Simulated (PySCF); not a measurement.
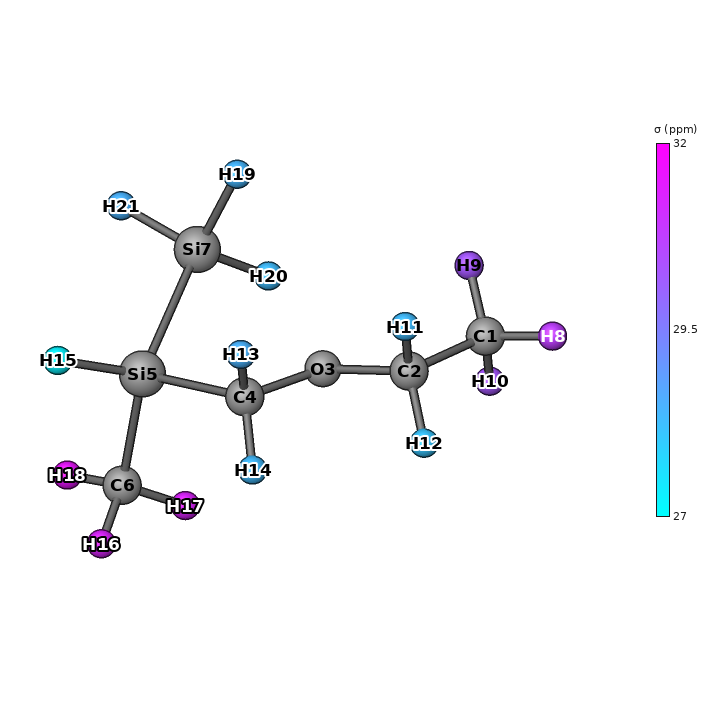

Atoms are coloured by their isotropic NMR shieldings (H only, the others grey). Computed geometry: GFN2-xTB optimisation. No frequency run is at hand to confirm it as a minimum. Method: GIAO PBE0/pcSseg-1 NMR shielding, non-relativistic, gas phase (PySCF 2.14.0).

Which H atom is the most shielded (lowest chemical shift)?

H18 (31.56 ppm).

Which H atom is the least shielded (highest chemical shift)?

H15 (27.24 ppm).

How wide is the range of H shifts?

4.32 ppm.

Give the isotropic NMR shieldings of the H atoms atom by atom.

```tsv
atom	σ (ppm)
H8	30.74
H9	30.25
H10	30.27
H11	28.29
H12	28.12
H13	28.47
H14	28.32
H15	27.24
H16	31.29
H17	31.32
H18	31.56
H19	28.40
H20	28.27
H21	28.48
```

The geometry is semi-empirical. Around Si such bond lengths and angles can be off by a tenth of an ångström or more and by several degrees, and values that hang on the shape move with them.

Time and hardware: the PBE0/pcSseg-1 NMR shielding run behind this (21 atoms in its input) needed 66 s of wall time on one thread of Arm Neoverse N1, with a peak memory of 0.85 GiB. The host was shared with other jobs.
